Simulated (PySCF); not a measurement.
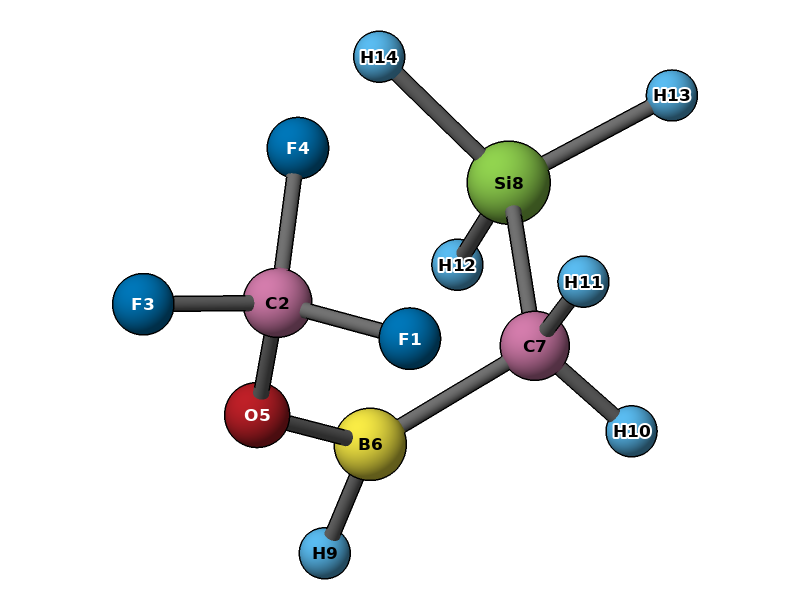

The questions are on IAO charges. The geometry was computed by an optimisation with PBE0-D3(BJ)/def2-SVP. No frequency run is at hand to confirm it as a minimum. Level of theory: PBE0/pcSseg-1 in chloroform (IEF-PCM) (PySCF 2.14.0).

**Which atom carries the highest charge (most positive or least negative)?**

C2 (0.96 e).

**And the lowest?**

C7 (−0.70 e).

Give the IAO charges atom by atom.

```
atom  value (e)
  F1      −0.28
  C2       0.96
  F3      −0.27
  F4      −0.28
  O5      −0.37
  B6       0.29
  C7      −0.70
 Si8       0.62
  H9       0.01
 H10       0.19
 H11       0.17
 H12      −0.11
 H13      −0.11
 H14      −0.11
```

Time and hardware: the PBE0/pcSseg-1 NMR shielding run behind this (14 atoms in its input) took 24 s of wall time on one thread of Arm Neoverse V2, with a peak memory of 0.92 GiB. The host was shared with other jobs.
